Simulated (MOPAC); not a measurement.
# ZnNH2Cl (SMILES [NH2][Zn][Cl]): PM6-ORG

Aim: the adiabatic ionisation energy of ZnNH2Cl at PM6-ORG, from 2 runs. 

The results are computed with MOPAC 23.2.5.

15 further runs of the same task are left out: 15 set aside as unsound or not needed.

### 1 The system as given

ZnNH2Cl: 5 atoms, total charge 0, spin state singlet. SMILES: `[NH2][Zn][Cl]`. All atoms were displaced at random from a relaxed shape. The run starts from this shape.

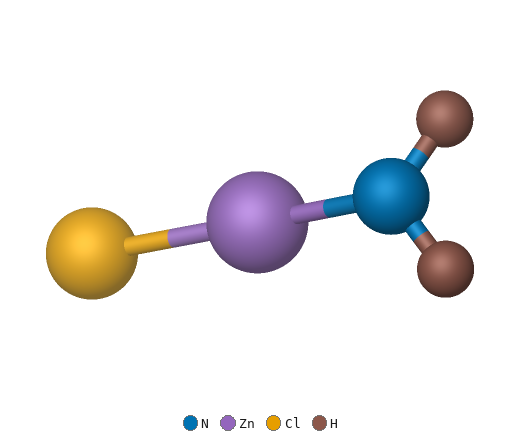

Viewed from a chosen angle; nitrogen blue, zinc purple, chlorine amber, hydrogen brown.

### 2 A structure relaxation at PM6-ORG

job.mop

```
PM6-ORG DISP GRADIENTS GNORM=0.05 CYCLES=300 MULLIK AUX(PRECISION=6) THREADS=1
ClH2NZn

N     -0.471284     0.742509    -0.406452
Zn     0.592783    -0.577076     0.255912
Cl     1.970452    -2.021638     0.912262
H     -1.063901     0.503652    -1.143010
H     -0.987502     1.248965     0.314636
```

Command:

```console
$ mopac job.mop
```

job.out:

```text
MOPAC v23.2.5
PM6-ORG CALCULATION RESULTS
[...]
 *  GNORM      - EXIT WHEN GRADIENT NORM DROPS BELOW 0.050
[...]
           Empirical Formula: H2 N Zn Cl  =     5 atoms
      MOLECULAR POINT GROUP   :   Cs
[...]
 CYCLE:     1 TIME:   0.016 TIME LEFT:  2.00D  GRAD.:    59.930 HEAT:  10.91282
[...]
 CYCLE:    24 TIME:   0.008 TIME LEFT:  2.00D  GRAD.:     0.025 HEAT:  8.155928
[...]
     SCF FIELD WAS ACHIEVED
[...]
                              SUM =          8.15593 KCAL/MOL = FINAL HEAT OF FORMATION
          TOTAL ENERGY            =       -503.98757 EV
          ELECTRONIC ENERGY       =       -949.03456 EV
          CORE-CORE REPULSION     =        445.04699 EV
          COSMO AREA              =         95.08 SQUARE ANGSTROMS
          COSMO VOLUME            =         71.69 CUBIC ANGSTROMS
          GRADIENT NORM           =          0.02516          =       0.01125 PER ATOM
          IONIZATION POTENTIAL    =          8.902827 EV
          HOMO LUMO ENERGIES (EV) =         -8.903 -0.965
          NO. OF FILLED LEVELS    =          8
          MOLECULAR WEIGHT        =        116.8555         POINT GROUP:  Cs
[...]
                             CARTESIAN COORDINATES
   1    N       -0.413748666     0.815756263    -0.431613127
   2   Zn        0.541079343    -0.664052444     0.293825210
   3   Cl        1.992955676    -1.953017830     0.881502942
   4    H       -1.039864561     0.519023663    -1.114714398
   5    H       -0.943064819     1.254073013     0.257210702
           Empirical Formula: H2 N Zn Cl  =     5 atoms
      MOLECULAR POINT GROUP   :   Cs
[...]
              NET ATOMIC CHARGES AND DIPOLE CONTRIBUTIONS
  ATOM NO.   TYPE          CHARGE      No. of ELECS.   s-Pop       p-Pop       d-Pop
    1          N          -0.409878        5.4099     1.67555     3.73433
    2         Zn           0.297620        1.7024     0.98606     0.71632
    3         Cl          -0.167577        7.1676     1.93826     5.22858     0.00074
    4          H           0.139916        0.8601     0.86008
    5          H           0.139919        0.8601     0.86008
 DIPOLE           X         Y         Z       TOTAL
 POINT-CHG.    -1.349     0.208    -0.016     1.365
 HYBRID        -0.984    -0.360     0.263     1.081
 SUM           -2.333    -0.152     0.247     2.351
[...]
 * JOB ENDED NORMALLY *
[...]
```

Wall time 0.12 s (1 thread of AMD EPYC 7R43 (Zen 3), shared host).

Steps, from the record of the run:

```tsv
step	energy from the first frame kept (eV)	largest force (eV/Å)
0	0.0000	1.8324
1	-0.0437	1.7636
2	-0.0903	0.8793
3	-0.0998	0.2552
4	-0.1068	0.2106
5	-0.1129	0.1752
6	-0.1148	0.1181
7	-0.1155	0.0754
8	-0.1158	0.0696
9	-0.1172	0.0840
10	-0.1181	0.0806
11	-0.1194	0.0484
12	-0.1196	0.0208
13	-0.1195	0.0162
14	-0.1195	0.0121
15	-0.1195	0.0121
16	-0.1195	0.0102
17	-0.1195	0.0072
18	-0.1195	0.0048
19	-0.1195	0.0040
20	-0.1195	0.0039
21	-0.1195	0.0036
22	-0.1195	0.0013
23	-0.1195	0.0007
```

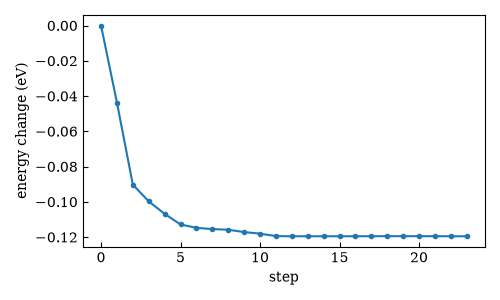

Energy along the run.

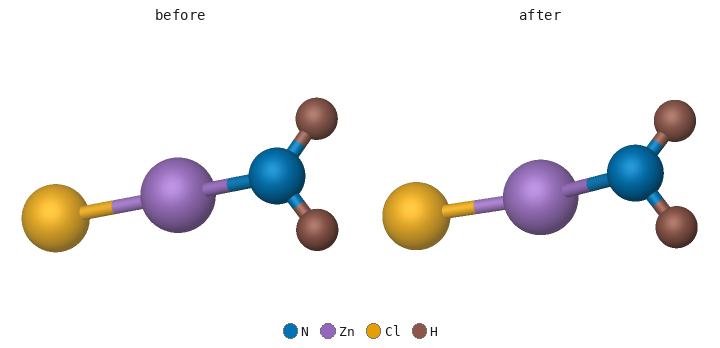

Before and after, at one scale.

After the run. Bond lengths: N1–Zn2 1.905 Å, Zn2–Cl3 2.028 Å, N1–H4 0.973 Å, N1–H5 0.973 Å. Angles: N1–Zn2–Cl3 164.3°, Zn2–N1–H4 110.7°, Zn2–N1–H5 110.7°, H4–N1–H5 106.5°.

### 3 The doublet cation: a structure relaxation at PM6-ORG

clh2nzn.mop

```
pm6-org cycles=300 disp charge=1 gnorm=0.05 uhf doublet aux(precision=9) threads=1
ClH2NZn charge 1

N     -0.413749 +1     0.815756 +1    -0.431613 +1
Zn     0.541079 +1    -0.664052 +1     0.293825 +1
Cl     1.992956 +1    -1.953018 +1     0.881503 +1
H     -1.039865 +1     0.519024 +1    -1.114714 +1
H     -0.943065 +1     1.254073 +1     0.257211 +1
```

Command:

```console
$ mopac clh2nzn.mop
```

clh2nzn.out:

```text
MOPAC v23.2.5
PM6-ORG CALCULATION RESULTS
[...]
 *  GNORM      - EXIT WHEN GRADIENT NORM DROPS BELOW 0.050
[...]
           Empirical Formula: H2 N Zn Cl  =     5 atoms
      MOLECULAR POINT GROUP   :   Cs
[...]
 CYCLE:     1 TIME:   0.008 TIME LEFT:  2.00D  GRAD.:    95.435 HEAT:  198.9868
[...]
 CYCLE:    24 TIME:   0.000 TIME LEFT:  2.00D  GRAD.:     0.036 HEAT:  182.7149
[...]
     SCF FIELD WAS ACHIEVED
[...]
                              SUM =        182.71493 KCAL/MOL = FINAL HEAT OF FORMATION
          TOTAL ENERGY            =       -496.38328 EV
          ELECTRONIC ENERGY       =       -933.43453 EV
          CORE-CORE REPULSION     =        437.05125 EV
          COSMO AREA              =         95.81 SQUARE ANGSTROMS
          COSMO VOLUME            =         72.03 CUBIC ANGSTROMS
          GRADIENT NORM           =          0.03570          =       0.01596 PER ATOM
          IONIZATION POTENTIAL    =         15.814796 EV
          ALPHA SOMO LUMO (EV)    =        -15.815 -6.731
          BETA  SOMO LUMO (EV)    =        -15.839 -6.795
          NO. OF ALPHA ELECTRONS  =          8
          NO. OF BETA  ELECTRONS  =          7
          MOLECULAR WEIGHT        =        116.8555         POINT GROUP:  C2v
[...]
                             CARTESIAN COORDINATES
   1    N       -0.628215316     0.728029051    -0.370261026
   2   Zn        0.640565441    -0.613434298     0.259832549
   3   Cl        1.987275191    -2.036923358     0.927568627
   4    H       -1.018773842     0.727129780    -1.238081379
   5    H       -0.932232094     1.462954798     0.152434707
           Empirical Formula: H2 N Zn Cl  =     5 atoms
      MOLECULAR POINT GROUP   :   C2v
[...]
              NET ATOMIC CHARGES AND DIPOLE CONTRIBUTIONS
  ATOM NO.   TYPE          CHARGE      No. of ELECS.   s-Pop       p-Pop       d-Pop
    1          N           0.084995        4.9150     1.55734     3.35766
    2         Zn           0.550650        1.4494     0.90728     0.54207
    3         Cl          -0.014432        7.0144     1.94048     5.07281     0.00114
    4          H           0.189360        0.8106     0.81064
    5          H           0.189427        0.8106     0.81057
 DIPOLE           X         Y         Z       TOTAL
 POINT-CHG.    -4.650     4.915    -2.307     7.149
 HYBRID        -1.229     1.299    -0.609     1.889
 SUM           -5.879     6.214    -2.917     9.038
[...]
                    (S**2)  =    0.769392
[...]
 * JOB ENDED NORMALLY *
[...]
```

It took 0.14 s on 1 thread of AMD EPYC 7R43 (Zen 3), shared host.

Steps, from the record of the run:

```tsv
step	energy from the first frame kept (eV)	largest force (eV/Å)
0	0.0000	3.3666
1	-0.3681	2.9968
2	-0.5780	2.6098
3	-0.6504	1.2570
4	-0.6877	0.5435
5	-0.6951	0.3241
6	-0.6993	0.1905
7	-0.7023	0.1568
8	-0.7042	0.1212
9	-0.7049	0.0365
10	-0.7050	0.0339
11	-0.7052	0.0284
12	-0.7052	0.0228
13	-0.7053	0.0272
14	-0.7053	0.0228
15	-0.7054	0.0263
16	-0.7056	0.0063
17	-0.7056	0.0025
18	-0.7056	0.0032
19	-0.7056	0.0031
20	-0.7056	0.0061
21	-0.7056	0.0036
22	-0.7056	0.0015
23	-0.7056	0.0009
```

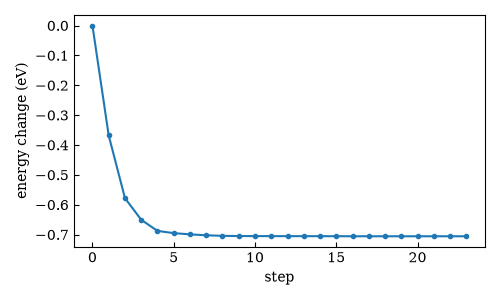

Energy along the run.

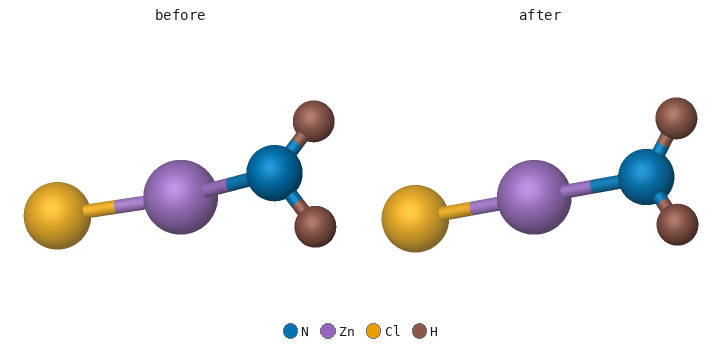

Before and after, at one scale.

After the run. Bond lengths: N1–Zn2 1.951 Å, Zn2–Cl3 2.070 Å, N1–H4 0.952 Å, N1–H5 0.952 Å. Angles: N1–Zn2–Cl3 180.0°, Zn2–N1–H4 124.1°, Zn2–N1–H5 124.1°, H4–N1–H5 111.7°.

### 4 Results

At PM6-ORG:

| quantity | value |
| --- | --- |
| run 1, PM6-ORG: total energy at the end | -18.52120 Eh |
| run 1, PM6-ORG: dipole moment | 2.35 D |
| run 1, PM6-ORG: HOMO energy | -8.90 eV |
| run 1, PM6-ORG: LUMO energy | -0.96 eV |
| run 1, PM6-ORG: HOMO–LUMO gap | 7.94 eV |
| run 1, PM6-ORG: dispersion energy | -39.69 kJ/mol |
| run 1, PM6-ORG: heat of formation | 8.2 kcal/mol |
| doublet cation: total energy at the end | -18.24175 Eh |
| doublet cation: HOMO energy (over α and β) | -15.81 eV |
| doublet cation: LUMO energy (over α and β) | -6.79 eV |
| doublet cation: dispersion energy | -42.00 kJ/mol |
| doublet cation: heat of formation | 182.7 kcal/mol |
| doublet cation: ⟨S²⟩ | 0.769 |
| adiabatic ionisation energy (to the doublet cation, no zero-point term) | 7.570 eV |

What this shows: The adiabatic ionisation energy (to the doublet cation, no zero-point term) is 7.57 eV (175 kcal/mol). The optimisation (run 1, PM6-ORG) took 23 steps and changed the energy by -0.120 eV. Mulliken charges (run 1, PM6-ORG) run from -0.58 on N1 to +0.56 on Zn2. The optimisation (doublet cation) took 23 steps and changed the energy by -0.706 eV.
